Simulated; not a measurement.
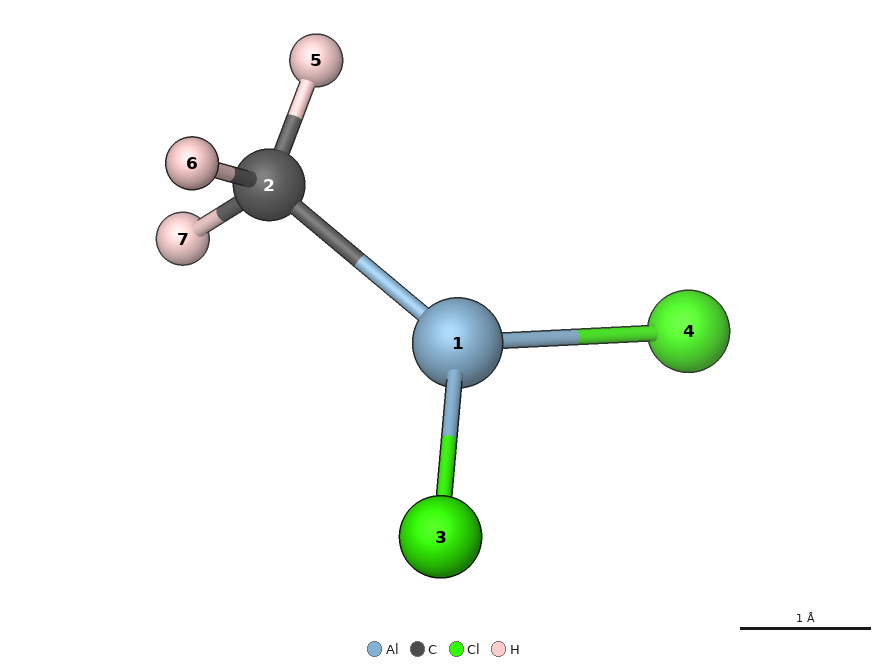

Atoms carry their numbers in the input. The computed structure is the end point of a PBE0-D4/def2-TZVP optimisation.

Give the bond lengths.

```tsv
bond	length (Å)
Al1–C2	1.928
Al1–Cl3	2.090
Al1–Cl4	2.090
C2–H5	1.092
C2–H6	1.092
C2–H7	1.095
```

Time and hardware: the PBE0-D4/def2-TZVP relaxation behind this (7 atoms in its input) took 12 s (wall time) on 8 threads of Arm Neoverse V1. The host was shared with other jobs. The program was a development build.
